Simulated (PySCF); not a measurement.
# C2H8O2Si: core binding energies at several levels of theory, part 3 of 4

PySCF 2.14.0. Atoms count from 0. Earlier steps stand in the parts before.

### Step 7. X-ray photoelectron lines: HF, X2C

The job: settings as JSON, then the geometry in Å.

```
{"job": {"kind": "xps", "xc": "HF"}, "charge": 0, "multiplicity": 1}
C      1.358900    -0.972383     0.336931
O      0.712264     0.174251     0.803150
Si    -0.357455     1.090164    -0.085947
C     -2.023592     0.286212    -0.237224
O     -0.582969     2.512433     0.730053
H      0.664429    -1.825857     0.222990
H      2.133651    -1.268934     1.061299
H      1.854424    -0.808597    -0.639155
H      0.268033     1.313598    -1.431008
H     -1.954289    -0.675221    -0.769846
H     -2.722622     0.931878    -0.790587
H     -2.445842     0.097918     0.761904
H      0.211588     2.993220     0.978645
```

Level: delta-SCF UKS HF, pcX-2 on the ionised atom, pcseg-1 elsewhere, spin-free X2C.

What it wrote:

```text
ground state, core basis on atom 0 (C), 145 functions
  cycle   1  E = -519.65754239  |g| = 6.61e-01
  cycle   2  E = -519.73246678  |g| = 3.76e-01
  cycle   3  E = -519.75872476  |g| = 6.22e-02
  cycle   4  E = -519.75984431  |g| = 1.07e-02
  cycle   5  E = -519.75988234  |g| = 2.96e-03
  cycle   6  E = -519.75988501  |g| = 8.72e-04
  cycle   7  E = -519.75988527  |g| = 2.86e-04
  E(ground) = -519.75988527 Eh
hole in C 1s of atom 0
  cycle   1  E = -508.47148095  |g| = 1.48e+00
  cycle   2  E = -508.82749905  |g| = 7.50e-01
  cycle   3  E = -509.00383557  |g| = 1.19e-01
  cycle   4  E = -509.00927311  |g| = 3.71e-02
  cycle   5  E = -509.01006470  |g| = 1.82e-02
  cycle   6  E = -509.01063526  |g| = 1.08e-02
  cycle   7  E = -509.01096954  |g| = 3.68e-03
  cycle   8  E = -509.01100315  |g| = 1.45e-03
  cycle   9  E = -509.01100612  |g| = 7.07e-04
  cycle  10  E = -509.01100688  |g| = 3.50e-04
  E(ion) = -509.01100688 Eh   <S^2> = 0.7935   hole on atom = 1.000   binding energy = 292.492 eV
ground state, core basis on atom 1 (O), 145 functions
  cycle   1  E = -519.79487535  |g| = 3.87e-02
  cycle   2  E = -519.79501287  |g| = 8.56e-03
  cycle   3  E = -519.79502325  |g| = 4.99e-03
  cycle   4  E = -519.79502725  |g| = 5.38e-04
  cycle   5  E = -519.79502739  |g| = 2.01e-04
  E(ground) = -519.79502739 Eh
hole in O 1s of atom 1
  cycle   1  E = -499.23478579  |g| = 2.21e+00
  cycle   2  E = -499.75813044  |g| = 1.17e+00
  cycle   3  E = -500.04832471  |g| = 1.06e-01
  cycle   4  E = -500.05148831  |g| = 2.28e-02
  cycle   5  E = -500.05181390  |g| = 1.31e-02
  cycle   6  E = -500.05196081  |g| = 5.33e-03
  cycle   7  E = -500.05199062  |g| = 1.67e-03
  cycle   8  E = -500.05199363  |g| = 5.30e-04
  cycle   9  E = -500.05199397  |g| = 1.87e-04
  E(ion) = -500.05199397 Eh   <S^2> = 0.7683   hole on atom = 1.000   binding energy = 537.235 eV
ground state, core basis on atom 2 (Si), 156 functions
  cycle   1  E = -519.84451145  |g| = 8.77e-02
  cycle   2  E = -519.84506941  |g| = 2.97e-02
  cycle   3  E = -519.84519819  |g| = 1.17e-02
  cycle   4  E = -519.84522410  |g| = 1.14e-03
  cycle   5  E = -519.84522463  |g| = 3.94e-04
  E(ground) = -519.84522463 Eh
hole in Si 1s of atom 2
  cycle   1  E = -450.87889627  |g| = 4.32e+00
  cycle   2  E = -451.80073358  |g| = 1.01e+00
  cycle   3  E = -451.90403667  |g| = 1.31e-01
  cycle   4  E = -451.90918899  |g| = 5.11e-02
  cycle   5  E = -451.91020939  |g| = 8.93e-03
  cycle   6  E = -451.91027004  |g| = 3.46e-03
  cycle   7  E = -451.91028630  |g| = 1.45e-03
  cycle   8  E = -451.91029007  |g| = 7.56e-04
  cycle   9  E = -451.91029102  |g| = 3.70e-04
  E(ion) = -451.91029102 Eh   <S^2> = 0.7537   hole on atom = 1.000   binding energy = 1848.604 eV
hole in Si 2p of atom 2
  cycle   1  E = -515.59685514  |g| = 1.21e+00
  cycle   2  E = -515.86566953  |g| = 4.17e-01
  cycle   3  E = -515.90216511  |g| = 5.87e-02
  cycle   4  E = -515.90348608  |g| = 2.51e-02
  cycle   5  E = -515.90382029  |g| = 7.49e-03
  cycle   6  E = -515.90388585  |g| = 3.51e-03
  cycle   7  E = -515.90390857  |g| = 1.50e-03
  cycle   8  E = -515.90391310  |g| = 6.79e-04
  cycle   9  E = -515.90391386  |g| = 2.70e-04
  E(ion) = -515.90391386 Eh   <S^2> = 0.7585   hole on atom = 1.002   binding energy = 107.249 eV
  2p3/2 = 107.066 eV   2p1/2 = 107.662 eV
ground state, core basis on atom 3 (C), 145 functions
  cycle   1  E = -519.75883649  |g| = 2.73e-02
  cycle   2  E = -519.75893527  |g| = 5.91e-03
  cycle   3  E = -519.75894320  |g| = 3.33e-03
  cycle   4  E = -519.75894555  |g| = 5.77e-04
  cycle   5  E = -519.75894575  |g| = 1.70e-04
  E(ground) = -519.75894575 Eh
hole in C 1s of atom 3
  cycle   1  E = -508.54657650  |g| = 1.49e+00
  cycle   2  E = -508.91638485  |g| = 7.37e-01
  cycle   3  E = -509.09281836  |g| = 9.56e-02
  cycle   4  E = -509.09653837  |g| = 2.21e-02
  cycle   5  E = -509.09699025  |g| = 1.49e-02
  cycle   6  E = -509.09733748  |g| = 7.38e-03
  cycle   7  E = -509.09747057  |g| = 1.93e-03
  cycle   8  E = -509.09747766  |g| = 7.99e-04
  cycle   9  E = -509.09747826  |g| = 2.70e-04
  E(ion) = -509.09747826 Eh   <S^2> = 0.7824   hole on atom = 1.000   binding energy = 290.113 eV
ground state, core basis on atom 4 (O), 145 functions
  cycle   1  E = -519.79324450  |g| = 3.93e-02
  cycle   2  E = -519.79338914  |g| = 7.36e-03
  cycle   3  E = -519.79339796  |g| = 3.91e-03
  cycle   4  E = -519.79340060  |g| = 4.83e-04
  E(ground) = -519.79340060 Eh
hole in O 1s of atom 4
  cycle   1  E = -499.22686734  |g| = 2.20e+00
  cycle   2  E = -499.76332350  |g| = 1.12e+00
  cycle   3  E = -500.02282706  |g| = 9.63e-02
  cycle   4  E = -500.02541964  |g| = 2.03e-02
  cycle   5  E = -500.02574597  |g| = 1.16e-02
  cycle   6  E = -500.02585880  |g| = 5.00e-03
  cycle   7  E = -500.02588391  |g| = 1.39e-03
  cycle   8  E = -500.02588620  |g| = 5.08e-04
  cycle   9  E = -500.02588649  |g| = 1.79e-04
  E(ion) = -500.02588649 Eh   <S^2> = 0.7676   hole on atom = 1.000   binding energy = 537.901 eV
```

It took 39 s on 1 thread of Arm Neoverse N1, shared host; peak memory 0.64 GiB.

Binding energies by hole, beside the orbital energy of the ground state; the difference holds orbital relaxation and, for a density functional, its self-interaction error:

```
       hole  stands for                  environment  ΔSCF (eV; 2p as the shell's mean)  −ε (eV)   ⟨S²⟩
  C1s on C0          C0    methyl carbon bonded to O                             292.49    307.2  0.793
  O1s on O1          O1       oxygen bonded to C, Si                             537.24    559.5  0.768
Si1s on Si2         Si2  silicon bonded to C, 2 O, H                            1848.60   1876.7  0.754
Si2p on Si2         Si2  silicon bonded to C, 2 O, H                             107.26    115.6  0.758
  C1s on C3          C3   methyl carbon bonded to Si                             290.11    305.1  0.782
  O1s on O4          O4       oxygen bonded to Si, H                             537.90    559.6  0.768
```

With the spin-orbit splitting: Si2 2p3/2 107.07, 2p1/2 107.66 eV. The table gives each 2p level as the mean over the whole 2p shell (two parts 2p3/2, one part 2p1/2), which differs a little from the single hole in the log.

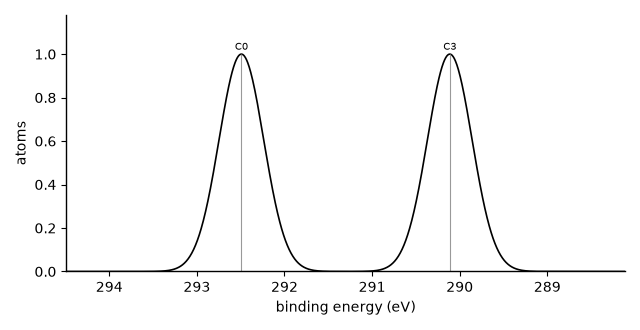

The C1s photoelectron lines, weighted by the number of atoms. Lines are broadened to a width of 0.60 eV (Gaussian).

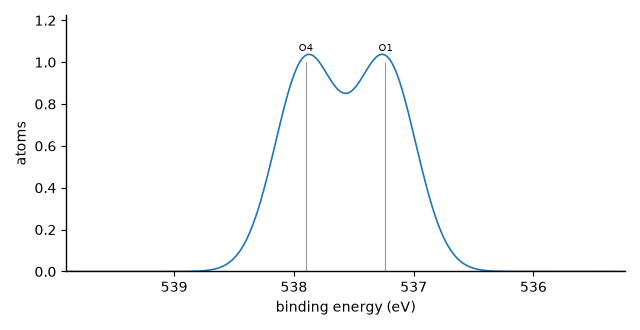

The O1s photoelectron lines, weighted by the number of atoms. Lines are broadened to a width of 0.60 eV (Gaussian).

### Step 8. Core holes by ΔSCF: SCAN, X2C

The job, as its differences from that of step 7:

```diff
@@ -1,2 +1,2 @@
-{"job": {"kind": "xps", "xc": "HF"}, "charge": 0, "multiplicity": 1}
+{"job": {"kind": "xps", "basis": "pcX-1"}, "charge": 0, "multiplicity": 1}
 C      1.358900    -0.972383     0.336931
```

Method: delta-SCF UKS SCAN, pcX-1 on the ionised atom, pcseg-1 elsewhere, spin-free X2C.

What it wrote:

```text
ground state, core basis on atom 0 (C), 124 functions
  cycle   1  E = -521.39387203  |g| = 9.34e-01
  cycle   2  E = -521.03988848  |g| = 1.62e+00
  cycle   3  E = -521.56308594  |g| = 1.60e-01
  cycle   4  E = -521.56846326  |g| = 5.53e-02
  cycle   5  E = -521.56924329  |g| = 1.35e-02
  cycle   6  E = -521.56927403  |g| = 8.20e-03
  cycle   7  E = -521.56928540  |g| = 1.16e-03
  cycle   8  E = -521.56928559  |g| = 2.23e-04
  E(ground) = -521.61229607 Eh
hole in C 1s of atom 0
  cycle   1  E = -510.27927105  |g| = 1.49e+00
  cycle   2  E = -507.85812939  |g| = 2.50e+00
  cycle   3  E = -510.47055694  |g| = 9.26e-01
  cycle   4  E = -510.77205324  |g| = 3.68e-01
  cycle   5  E = -510.81601377  |g| = 1.33e-01
  cycle   6  E = -510.82136477  |g| = 5.73e-02
  cycle   7  E = -510.82259793  |g| = 1.19e-02
  cycle   8  E = -510.82266315  |g| = 3.62e-03
  cycle   9  E = -510.82267495  |g| = 1.51e-03
  cycle  10  E = -510.82267805  |g| = 8.55e-04
  cycle  11  E = -510.82267662  |g| = 4.06e-04
  E(ion) = -510.86470446 Eh   <S^2> = 0.7709   hole on atom = 1.000   binding energy = 292.457 eV
ground state, core basis on atom 1 (O), 124 functions
  cycle   1  E = -521.57227256  |g| = 4.08e-02
  cycle   2  E = -521.57203174  |g| = 4.72e-02
  cycle   3  E = -521.57260668  |g| = 6.36e-03
  cycle   4  E = -521.57260767  |g| = 6.28e-03
  cycle   5  E = -521.57261446  |g| = 2.99e-04
  E(ground) = -521.61286852 Eh
hole in O 1s of atom 1
  cycle   1  E = -500.98586715  |g| = 2.22e+00
  cycle   2  E = -500.49493654  |g| = 2.20e+00
  cycle   3  E = -501.73088195  |g| = 4.58e-01
  cycle   4  E = -501.76653251  |g| = 2.87e-01
  cycle   5  E = -501.79683794  |g| = 6.88e-02
  cycle   6  E = -501.79851682  |g| = 1.64e-02
  cycle   7  E = -501.79864537  |g| = 5.49e-03
  cycle   8  E = -501.79865969  |g| = 1.20e-03
  cycle   9  E = -501.79865988  |g| = 4.51e-04
  E(ion) = -501.84049119 Eh   <S^2> = 0.7610   hole on atom = 1.000   binding energy = 538.034 eV
ground state, core basis on atom 2 (Si), 136 functions
  cycle   1  E = -521.67072468  |g| = 1.84e-01
  cycle   2  E = -521.67067964  |g| = 4.83e-02
  cycle   3  E = -521.67041586  |g| = 5.41e-02
  cycle   4  E = -521.67091576  |g| = 1.27e-02
  cycle   5  E = -521.67094290  |g| = 1.16e-03
  cycle   6  E = -521.67094224  |g| = 2.93e-04
  E(ground) = -521.67223944 Eh
hole in Si 1s of atom 2
  cycle   1  E = -452.72081342  |g| = 4.35e+00
  cycle   2  E = -452.88718766  |g| = 2.11e+00
  cycle   3  E = -453.39564456  |g| = 8.70e-01
  cycle   4  E = -453.70657223  |g| = 3.79e-01
  cycle   5  E = -453.75286985  |g| = 1.29e-01
  cycle   6  E = -453.76040419  |g| = 2.70e-02
  cycle   7  E = -453.76055205  |g| = 2.03e-02
  cycle   8  E = -453.76070864  |g| = 6.02e-03
  cycle   9  E = -453.76072300  |g| = 1.81e-03
  cycle  10  E = -453.76072430  |g| = 2.13e-04
  E(ion) = -453.77003410 Eh   <S^2> = 0.7519   hole on atom = 1.000   binding energy = 1847.713 eV
hole in Si 2p of atom 2
  cycle   1  E = -517.38307042  |g| = 1.23e+00
  cycle   2  E = -517.28316147  |g| = 1.10e+00
  cycle   3  E = -517.63763545  |g| = 3.59e-01
  cycle   4  E = -517.68787721  |g| = 1.33e-01
  cycle   5  E = -517.69373571  |g| = 4.14e-02
  cycle   6  E = -517.69449287  |g| = 1.32e-02
  cycle   7  E = -517.69455693  |g| = 5.91e-03
  cycle   8  E = -517.69456701  |g| = 2.69e-03
  cycle   9  E = -517.69457070  |g| = 2.48e-04
  E(ion) = -517.70643943 Eh   <S^2> = 0.7518   hole on atom = 1.003   binding energy = 107.915 eV
  2p3/2 = 107.753 eV   2p1/2 = 108.378 eV
ground state, core basis on atom 3 (C), 124 functions
  cycle   1  E = -521.56836198  |g| = 4.66e-02
  cycle   2  E = -521.56815326  |g| = 5.38e-02
  cycle   3  E = -521.56883687  |g| = 8.30e-03
  cycle   4  E = -521.56885152  |g| = 4.12e-03
  cycle   5  E = -521.56885313  |g| = 1.11e-03
  cycle   6  E = -521.56885248  |g| = 1.33e-04
  E(ground) = -521.61236680 Eh
hole in C 1s of atom 3
  cycle   1  E = -510.34531655  |g| = 1.50e+00
  cycle   2  E = -509.85255538  |g| = 1.67e+00
  cycle   3  E = -510.85942111  |g| = 3.37e-01
  cycle   4  E = -510.88313387  |g| = 2.31e-01
  cycle   5  E = -510.90271711  |g| = 4.60e-02
  cycle   6  E = -510.90344097  |g| = 1.65e-02
  cycle   7  E = -510.90354013  |g| = 5.01e-03
  cycle   8  E = -510.90355191  |g| = 1.80e-03
  cycle   9  E = -510.90355346  |g| = 8.26e-04
  cycle  10  E = -510.90355490  |g| = 3.06e-04
  E(ion) = -510.94576647 Eh   <S^2> = 0.7663   hole on atom = 1.000   binding energy = 290.253 eV
ground state, core basis on atom 4 (O), 124 functions
  cycle   1  E = -521.57140944  |g| = 4.06e-02
  cycle   2  E = -521.57111785  |g| = 4.84e-02
  cycle   3  E = -521.57171537  |g| = 6.84e-03
  cycle   4  E = -521.57171905  |g| = 5.96e-03
  cycle   5  E = -521.57172503  |g| = 2.93e-04
  E(ground) = -521.61209111 Eh
hole in O 1s of atom 4
  cycle   1  E = -500.98094103  |g| = 2.21e+00
  cycle   2  E = -499.47122450  |g| = 2.48e+00
  cycle   3  E = -501.51158889  |g| = 7.88e-01
  cycle   4  E = -501.68046169  |g| = 5.01e-01
  cycle   5  E = -501.76880194  |g| = 1.43e-01
  cycle   6  E = -501.77615016  |g| = 4.28e-02
  cycle   7  E = -501.77702538  |g| = 8.64e-03
  cycle   8  E = -501.77706339  |g| = 2.47e-03
  cycle   9  E = -501.77706611  |g| = 8.97e-04
  cycle  10  E = -501.77706747  |g| = 4.26e-04
  E(ion) = -501.81863310 Eh   <S^2> = 0.7609   hole on atom = 1.000   binding energy = 538.607 eV
```

It took 51 s on 1 thread of Arm Neoverse N1, shared host; peak memory 0.64 GiB.

The holes in one table. −ε is the ground-state orbital energy:

```
       hole  stands for                  environment  ΔSCF (eV; 2p as the shell's mean)  −ε (eV)   ⟨S²⟩
  C1s on C0          C0    methyl carbon bonded to O                             292.46    274.8  0.771
  O1s on O1          O1       oxygen bonded to C, Si                             538.03    516.2  0.761
Si1s on Si2         Si2  silicon bonded to C, 2 O, H                            1847.71   1794.0  0.752
Si2p on Si2         Si2  silicon bonded to C, 2 O, H                             107.96     96.8  0.752
  C1s on C3          C3   methyl carbon bonded to Si                             290.25    273.0  0.766
  O1s on O4          O4       oxygen bonded to Si, H                             538.61    516.3  0.761
```

With the spin-orbit splitting: Si2 2p3/2 107.75, 2p1/2 108.38 eV. The table gives each 2p level as the mean over the whole 2p shell (two parts 2p3/2, one part 2p1/2), which differs a little from the single hole in the log.

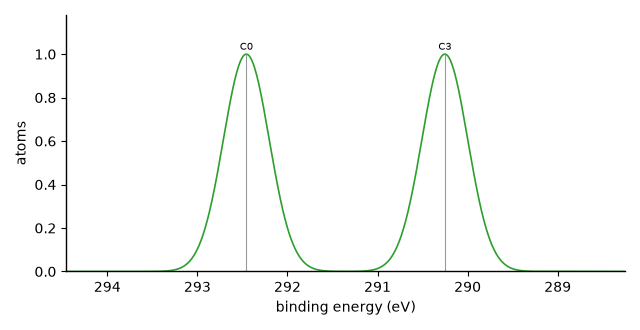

The C1s photoelectron lines, weighted by the number of atoms. Lines are broadened to a width of 0.60 eV (Gaussian).

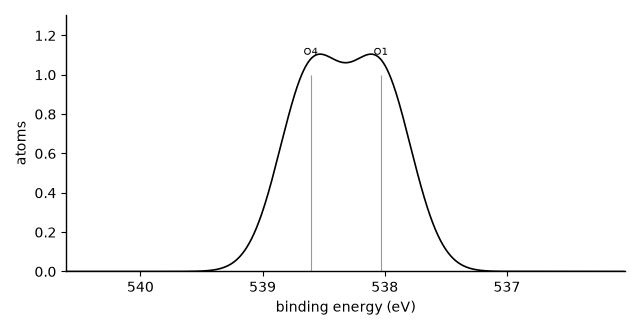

The O1s photoelectron lines, weighted by the number of atoms. Lines are broadened to a width of 0.60 eV (Gaussian).

(Continued in part 4 of 4.)
